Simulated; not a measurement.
## Electronic structure of CH$_{2}$OSSi in real space

Input

```
crystal:
  periodic: [false, false, false]
  atoms:
    - { symbol: Si, position_ang: [0.13195, 0.98644, -0.32826] }
    - { symbol: C, position_ang: [-0.23939, -0.64185, 0.25861] }
    - { symbol: O, position_ang: [0.19519, -1.4255, 1.29635] }
    - { symbol: S, position_ang: [0.02716, -2.31181, -0.14925] }
    - { symbol: H, position_ang: [-0.8279, 0.16082, -0.18577] }
    - { symbol: H, position_ang: [0.18611, 2.10002, 0.6011] }
basis:
  gaussian: { orbitals: def2-SVP }
hamiltonian:
  xc: b3lyp
  dispersion: d4
relax:
  f_tol: 0.02
  max_steps: 50
output:
  orbitals: {}
```

Command:

```sh
dft run input.yaml --threads 1 --pin off --max-ram 2048MiB --backend cpu --events-out ev --progress --plain --runs-dir out
```

The fields are those of the relaxed geometry.

These are results of RKS B3LYP-D4/def2-SVP, not measurements.

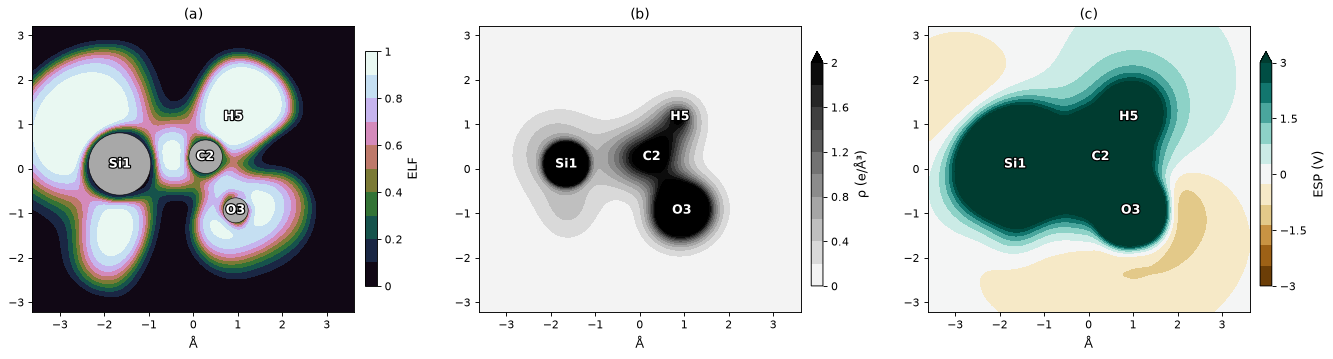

Figure 1. (a) electron localisation function; (b) total electron density; (c) electrostatic potential on the plane of atoms Si1, C2 and O3. Grey discs cover the atomic cores in the ELF map.

**Interpret the plot.**

The section cuts through Si, C, O and H sites.
C–O (1.38 Å): the density is about 2.2 e/Å³ at the midpoint, with its minimum of 1.9 e/Å³ about 0.5 Å from C; the ELF peaks at about 0.85 between the atoms (a polar covalent bond).
C–Si (1.94 Å): ρ is about 0.82 e/Å³ halfway; the ELF peaks at about 0.95 between the atoms (a shared electron pair).
C–H (1.10 Å): ρ is about 2 e/Å³ halfway; the ELF climbs to about 1 towards the hydrogen, as it does in any bond to H: an ordinary covalent bond to hydrogen.
The ELF also peaks beside O3 and Si1, away from the bonds: lone-pair regions.
In this plane, outside the dense part of the molecule, the potential is most negative (−1.2 V) near O3.

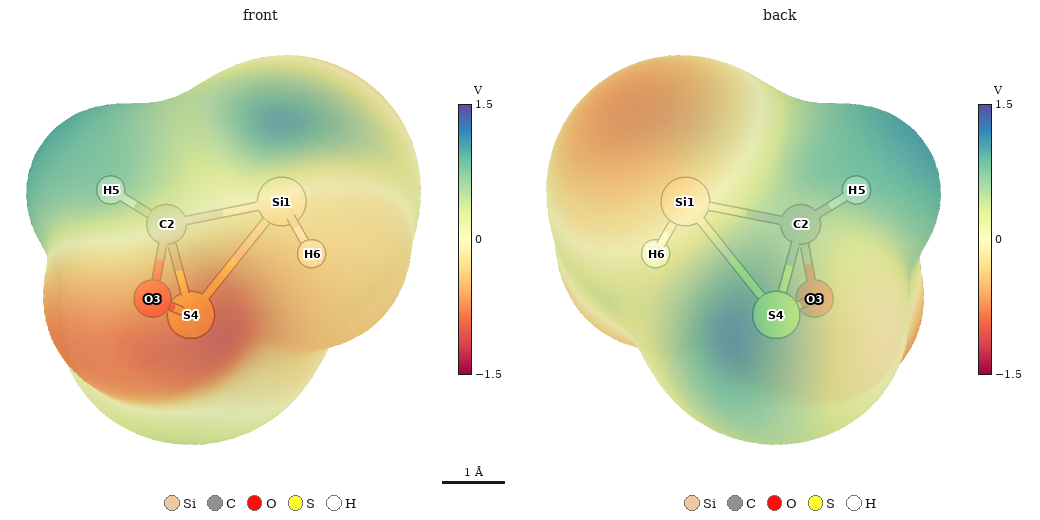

Figure 2. The molecular electrostatic potential painted on the density surface at 0.001 e/bohr³, seen from the front and from behind; red is negative and blue positive.

**Where is the surface potential most negative and most positive?**

The most negative region (about −1.0 V) lies over O3, the most positive (about +1.0 V) over Si1, S4 and H5. O3 is a likely acceptor of a hydrogen bond.

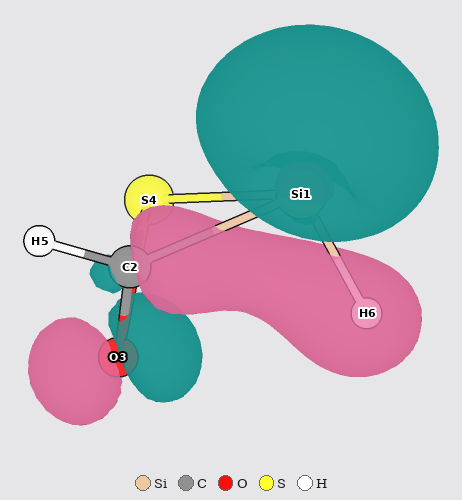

Figure 3. The HOMO at ±0.15 Å⁻³ᐟ² (teal and pink are the two phases), seen from one side.

**Where does this orbital lie, and at what energy?**

It lies mainly on Si1 (about 65 %), O3 (about 15 %), H6 (about 10 %) and C2 (about 5 %). Its energy is −6.37 eV.

Run time: the B3LYP-D4/def2-SVP relaxation behind this (6 atoms in its input) took 24 s of wall time on one thread of AMD EPYC 9R45 (Zen 5), with a peak memory of 0.18 GiB. The host was shared with other jobs. The program was a development build.
